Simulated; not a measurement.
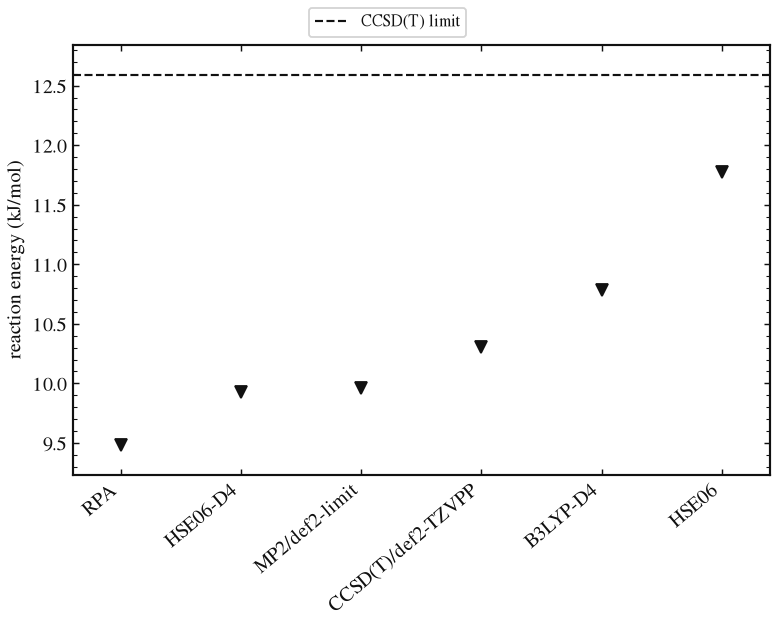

Electronic reaction energy of CH₄BClSe (C[Se]BCl) + CH₂ClF₃Si (FC(F)(F)[SiH2]Cl) → CH₃BCl₂Se (C[Se]B(Cl)Cl) + CH₃F₃Si (FC(F)(F)[SiH3]) (SMILES in brackets) at several levels (functionals in def2-TZVPP unless a basis is named), isolated molecules at PBE0-D4 triple-zeta geometries, minima by their frequencies, no zero-point or thermal terms. The line is frozen-core CCSD(T) at the basis limit (MP2 extrapolated from triple and quadruple zeta, plus CCSD(T) less MP2 in a smaller set). RPA holds a correlation term that converges slowly with the basis, so part of the distance to the limit is basis error. No dispersion term is added to HSE06. The distance of CCSD(T)/def2-TZVPP to the limit includes basis error.

Question: What range do the values span, the line included?

Answer: From 9.5 kJ/mol (RPA) to 12.6 kJ/mol (CCSD(T) limit).

Question: What do zero-point energy and temperature add?

Answer: Zero-point change −3.6 kJ/mol; at 298.15 K and 1 bar the CCSD(T) limit plus thermal terms gives an enthalpy of reaction of 9.1 and a free energy of 14.0 kJ/mol (harmonic PBE0-D4 modes, ideal gas).

Known limits of this run: no scalar relativity up to krypton; outer-core shells are correlated without core-valence functions, which makes the correlated values less sure; one conformer of each flexible molecule.
